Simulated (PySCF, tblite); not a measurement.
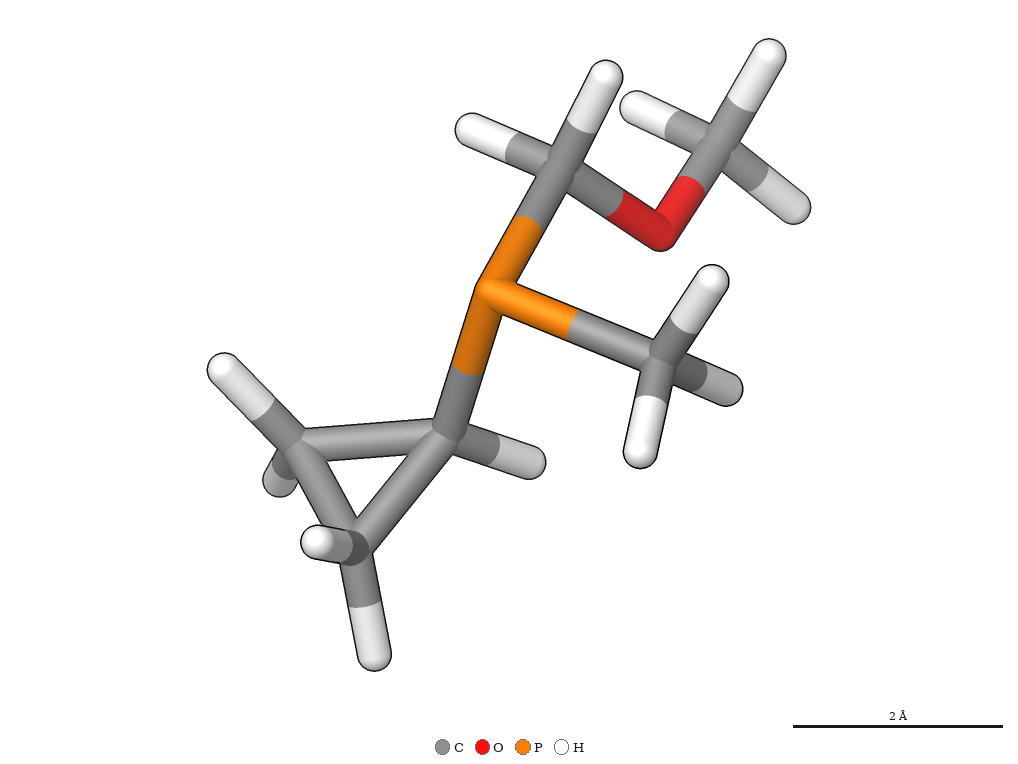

Stick drawing of a structure. Every bond is drawn as one stick, whatever its order.

The geometry was computed by an optimisation with GFN2-xTB. A GFN2-xTB frequency run at this geometry shows a minimum.

> Which formula does it have?

C6H13OP, 21 atoms: 6 carbon, 13 hydrogen, 1 oxygen and 1 phosphorus.

> Give a SMILES string for it.

COCP(C)C1CC1

> Describe its rings.

Independent rings (smallest set): 1 of 3 members.

> Name functional groups in it.

Among them: ether.

> Which point group does it belong to?

C1.

The parts below concern this one geometry. Atoms keep their numbers from picture to picture.

## Bond orders

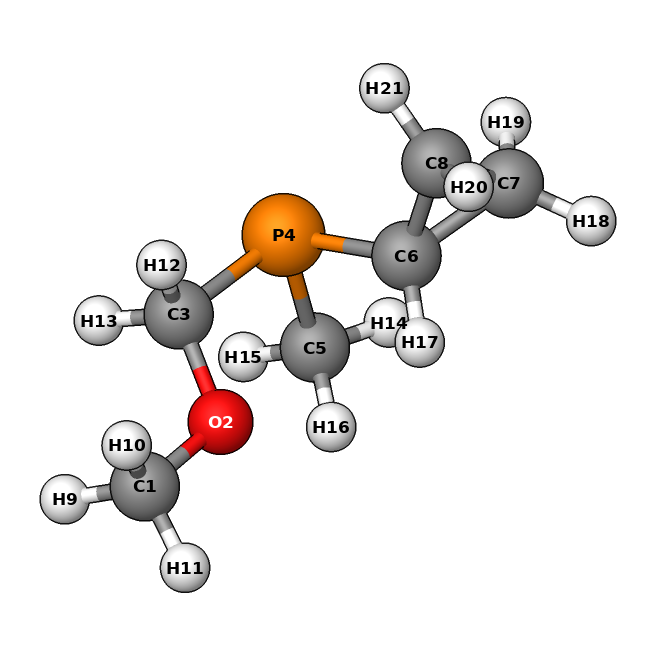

Every bond is drawn as one stick. A GFN2-xTB frequency run at this geometry shows a minimum. Level of theory: PBE0/pcSseg-1 (PySCF 2.14.0).

List the Mayer bond orders of C1–O2, O2–C3, C3–P4, P4–C5, P4–C6, C6–C7, C6–C8, C7–C8 (bonds between heavy atoms, one of each equivalent set).

| bond | Mayer order | length (Å) |
| --- | --- | --- |
| C1–O2 | 0.93 | 1.402 |
| O2–C3 | 0.90 | 1.403 |
| C3–P4 | 0.96 | 1.870 |
| P4–C5 | 1.00 | 1.849 |
| P4–C6 | 0.94 | 1.837 |
| C6–C7 | 0.94 | 1.502 |
| C6–C8 | 0.94 | 1.502 |
| C7–C8 | 0.99 | 1.492 |

## NMR shielding

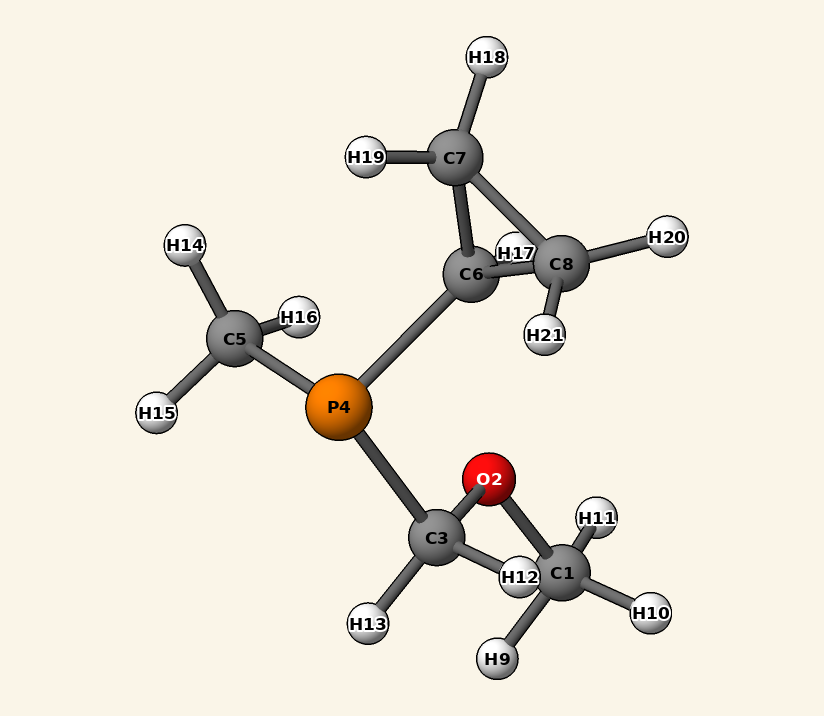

The questions are on isotropic NMR shieldings of the C atoms. A GFN2-xTB frequency run at this geometry shows a minimum. Level of theory: GIAO PBE0/pcSseg-1 NMR shielding, non-relativistic, gas phase (PySCF 2.14.0).

Give the isotropic NMR shieldings of the C atoms atom by atom.

```json
{"atom": "C1", "σ (ppm)": "123.8"}
{"atom": "C3", "σ (ppm)": "112.7"}
{"atom": "C5", "σ (ppm)": "177.3"}
{"atom": "C6", "σ (ppm)": "177.5"}
{"atom": "C7", "σ (ppm)": "181.9"}
{"atom": "C8", "σ (ppm)": "181.6"}
```

## Charges

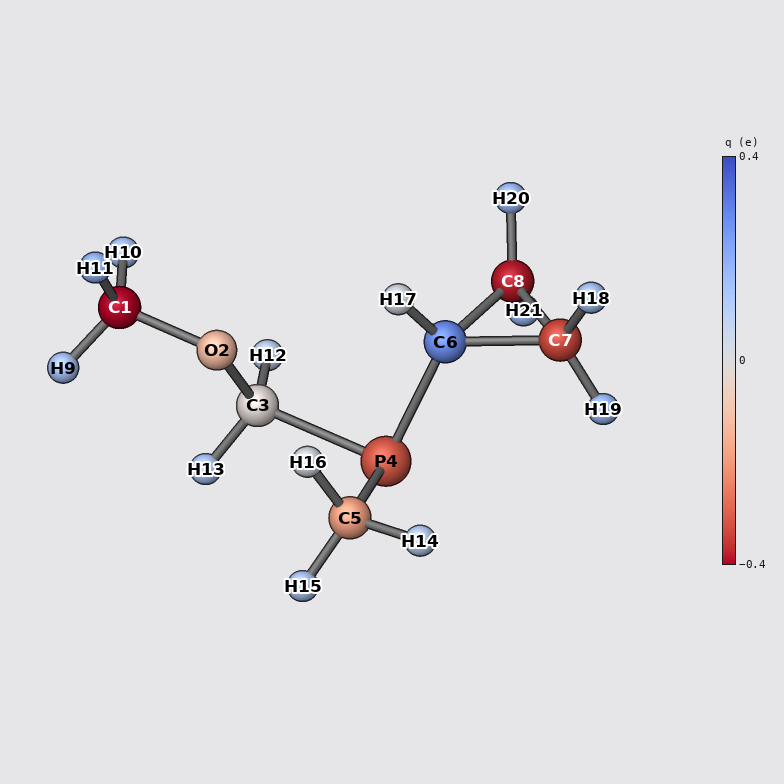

Atoms are coloured by their ESP-fitted charges. A GFN2-xTB frequency run at this geometry shows a minimum. Level of theory: PBE0/pcSseg-1, gas phase (PySCF 2.14.0).

List the ESP-fitted charges.

```json
{"atom": "C1", "value (e)": "−0.40"}
{"atom": "O2", "value (e)": "−0.12"}
{"atom": "C3", "value (e)": "−0.02"}
{"atom": "P4", "value (e)": "−0.30"}
{"atom": "C5", "value (e)": "−0.18"}
{"atom": "C6", "value (e)": "0.27"}
{"atom": "C7", "value (e)": "−0.33"}
{"atom": "C8", "value (e)": "−0.38"}
{"atom": "H9", "value (e)": "0.13"}
{"atom": "H10", "value (e)": "0.13"}
{"atom": "H11", "value (e)": "0.17"}
{"atom": "H12", "value (e)": "0.07"}
{"atom": "H13", "value (e)": "0.12"}
{"atom": "H14", "value (e)": "0.08"}
{"atom": "H15", "value (e)": "0.12"}
{"atom": "H16", "value (e)": "0.02"}
{"atom": "H17", "value (e)": "0.03"}
{"atom": "H18", "value (e)": "0.13"}
{"atom": "H19", "value (e)": "0.16"}
{"atom": "H20", "value (e)": "0.15"}
{"atom": "H21", "value (e)": "0.15"}
```

## Electronic properties

A GFN2-xTB frequency run at this geometry shows a minimum. Level of theory: PBE0/pcSseg-1, gas phase (PySCF 2.14.0).

Predict the main results.

- dipole moment: 1.60 D
- HOMO energy (Kohn–Sham orbital): −6.63 eV
- LUMO energy (Kohn–Sham orbital): 1.30 eV
- HOMO–LUMO gap: 7.93 eV

The geometry is semi-empirical. Around P such bond lengths and angles can be off by a tenth of an ångström or more and by several degrees, and values that hang on the shape move with them.

Wall-clock times with 21 atoms in the input: PBE0/pcSseg-1 NMR shielding in PySCF, 28 s, on one thread of Intel Xeon 6975P-C. The hosts were shared, so the times are rough.
